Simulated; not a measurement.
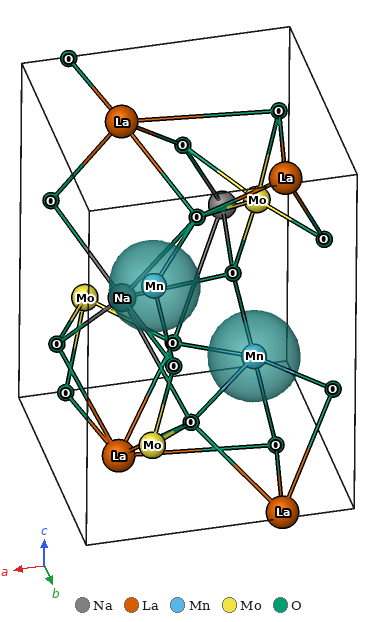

NaLaMnMoO₆. Isosurfaces of the spin density (up minus down) at +0.2 (teal) and −0.2 e/Å³ (pink), seen at an oblique angle. Sticks mark near contacts.

Space group P2₁; a generated structure, not necessarily the stable one; computed pressure about −11 GPa in this cell; the SCF solution may not be the lowest one; the program warned that another magnetic order may lie lower; spin-polarised.

Theory: Kohn-Sham DFT of a periodic cell, LDA, built-in PAW.

The density is the valence pseudo-density of a PAW calculation; it isn't the true density close to the nuclei.

**Describe the spin distribution.**

The largest spin moments sit on Mn: +3.7 μB (×2) in one cell of 20 atoms, with smaller moments on other sites: Mo (up to +0.18 μB) and O (up to +0.07 μB): parallel moments (a ferromagnetic arrangement) in this solution. The cell of the calculation (20 atoms) carries 9.9 μB of net spin moment. Only one sign reaches the isovalue.

Cost: the LDA band structure behind this (20 atoms in its input) needed 3.5 min (wall time) on 8 threads of Arm Neoverse V1, with a peak memory of 4.3 GiB. The host was shared with other jobs. The program was a development build.
